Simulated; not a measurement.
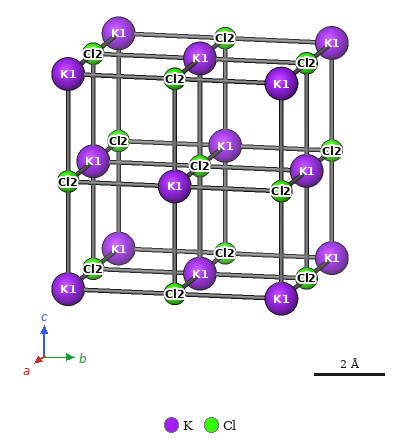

**Figure 1.** The structure as given in the input (ball-and-stick view of the cell 4 times as large as that of the calculation, set on its symmetry axes, seen slightly off an axis; atoms are numbered from 1 in the order of the input).

# Single-point calculation of KCl

- system: KCl (2 atoms in the cell)
- method: DFT, HSE06, plane waves, PAW

The structure was built on a prototype by a generator. The geometry comes from this level: r2SCAN.

**The input**
```yaml
crystal:
  lattice:
    - [0.0, 3.1448483172, 3.1448483172]
    - [3.1448483172, 0.0, 3.1448483172]
    - [3.1448483172, 3.1448483172, 0.0]
  atoms:
    - { symbol: K, position: [0.0, 0.0, 0.0] }
    - { symbol: Cl, position: [0.5, 0.5, 0.5] }
kpoints:
  mp_grid: { grid: [4, 4, 4] }
hamiltonian:
  xc: hse06
scf:
  occupations: { method: fixed }
  n_extra_bands: 4
  max_iter: 71
output:
  forces: true
  stress: true
  eigenvalues: true
total_charge: 1
```

Machine: 4 CPU threads, shared host.

Command:
```bash
dft run input.yaml --threads 4 --pin off --max-ram 3686MiB --backend cpu --events-out ev --progress --plain --runs-dir out
```

**The program's output**
```
Error: inconsistent input (scf.occupations.method, magnetization): a σ = 0 step fill (method: fixed, or a smearing width below the step floor) cannot realise an odd electron count (15) without a locked total moment — the per-k integer fill puts the same N_el/2 bands in each spin channel; set magnetization.spin_polarized: true with magnetization.spin_locking.lock_magnetization: hard and an odd magnetization.initial_magnetization (the unpaired electron then fills one channel), or use a smearing method with a finite width, such as fermi_dirac
```

**What the run reported**

| quantity | value |
| --- | --- |
| outcome | refused by the program |
| space group (tolerance 0.01 Å) | Fm-3m (225) |

Some settings of this run were drawn to be unusual or wrong. The program refused the input: “inconsistent input (scf.occupations.method, magnetization): a σ = 0 step fill (method: fixed, or a smearing width below the step floor) cannot realise an odd electron count (15) without a locked total moment — the per-k integer fill puts the same N_el/2 bands in each spin channel …”

The run behind this (2 atoms in its input) lasted 0.58 s of wall time on 4 threads (processor not recorded). The program was a development build.
